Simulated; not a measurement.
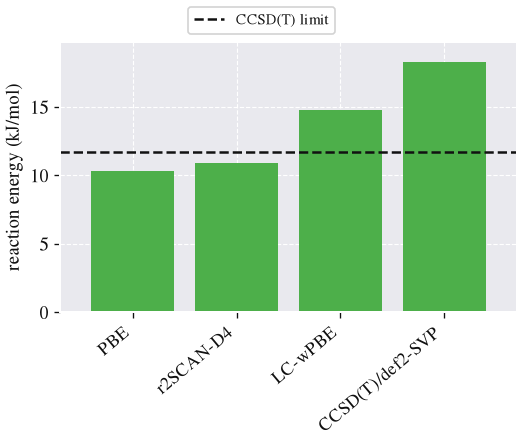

Electronic reaction energy of C₂H₈N₂ (NCCN) + GeH₄S ([SH][GeH3]) → CH₇GeNS (NC[S][GeH3]) + CH₅N (CN) (SMILES in brackets) at several levels (functionals in def2-TZVPP unless a basis is named), isolated molecules at PBE0-D4 triple-zeta geometries, minima by their frequencies, no zero-point or thermal terms. The line is frozen-core CCSD(T) at the basis limit (MP2 extrapolated from triple and quadruple zeta, plus CCSD(T) less MP2 in a smaller set). No dispersion term is added to PBE and LC-wPBE. The distance of CCSD(T)/def2-SVP to the limit includes basis error.

Q: What do zero-point energy and temperature add?

A: Zero-point change 3.7 kJ/mol; at 298.15 K and 1 bar the CCSD(T) limit plus thermal terms gives an enthalpy of reaction of 16.1 and a free energy of 16.8 kJ/mol (harmonic PBE0-D4 modes, ideal gas).

Q: Give the values.

A:
```csv
level,kJ/mol,less CCSD(T) limit
PBE,10.3,−1.4
r2SCAN-D4,10.9,−0.8
LC-wPBE,14.8,3.1
CCSD(T)/def2-SVP,18.3,6.6
CCSD(T) limit,11.7,0.0
```

Caveats: no scalar relativity up to krypton; outer-core shells are correlated without core-valence functions, which makes the correlated values less sure; one conformer of each flexible molecule.
